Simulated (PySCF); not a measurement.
```yaml
atoms:
  - { symbol: F, position_ang: [1.4831, 2.1046, -0.2377] }
  - { symbol: C, position_ang: [0.6668, 1.1308, 0.2938] }
  - { symbol: C, position_ang: [-0.5596, 0.9391, -0.5739] }
  - { symbol: C, position_ang: [-1.3552, -0.2668, -0.0825] }
  - { symbol: C, position_ang: [-0.4461, -1.4786, 0.0504] }
  - { symbol: O, position_ang: [0.6558, -1.2072, 0.8804] }
  - { symbol: C, position_ang: [1.4554, -0.1674, 0.3921] }
  - { symbol: H, position_ang: [0.3694, 1.4498, 1.3094] }
  - { symbol: H, position_ang: [-0.2136, 0.7693, -1.6088] }
  - { symbol: H, position_ang: [-1.1699, 1.8556, -0.5827] }
  - { symbol: H, position_ang: [-2.1885, -0.4905, -0.7676] }
  - { symbol: H, position_ang: [-1.7986, -0.0484, 0.9037] }
  - { symbol: H, position_ang: [-0.0951, -1.7969, -0.9543] }
  - { symbol: H, position_ang: [-0.9773, -2.3290, 0.5025] }
  - { symbol: H, position_ang: [1.8592, -0.4051, -0.6148] }
  - { symbol: H, position_ang: [2.3068, -0.0503, 1.0784] }
```

Geometry: PBE0-D3(BJ)/def2-SVP.

Level of theory: PySCF, PBE0/pcSseg-1, SCF density, gas phase, non-relativistic.

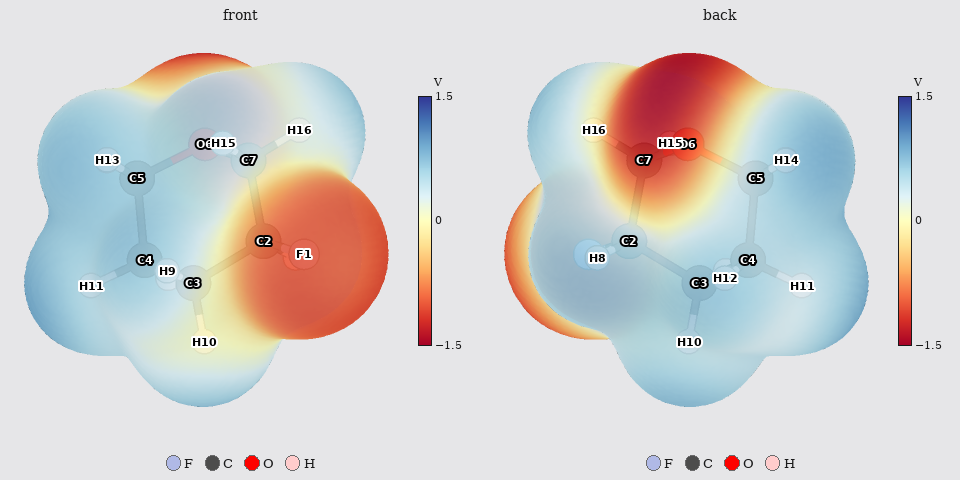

C₅H₉FO (SMILES F[C@H]1CCCOC1). The electrostatic potential painted on the density surface at 0.002 e/bohr³, seen from the front and from behind; the colour scale runs from red (negative) to blue (positive).

Which sites attract a positive test charge, and which a negative one?

A positive charge is drawn to the negative regions and a negative charge to the positive ones. The most negative region (about −1.4 V) lies over O6, the most positive (about +0.9 V) over H11 and H14. O6 is a likely acceptor of a hydrogen bond.

Timing: the PBE0/pcSseg-1 NMR shielding run behind this (16 atoms in its input) took 55 s of wall time on one thread of AMD EPYC 7571, with a peak memory of 0.9 GiB. The host was shared, so the time is rough.
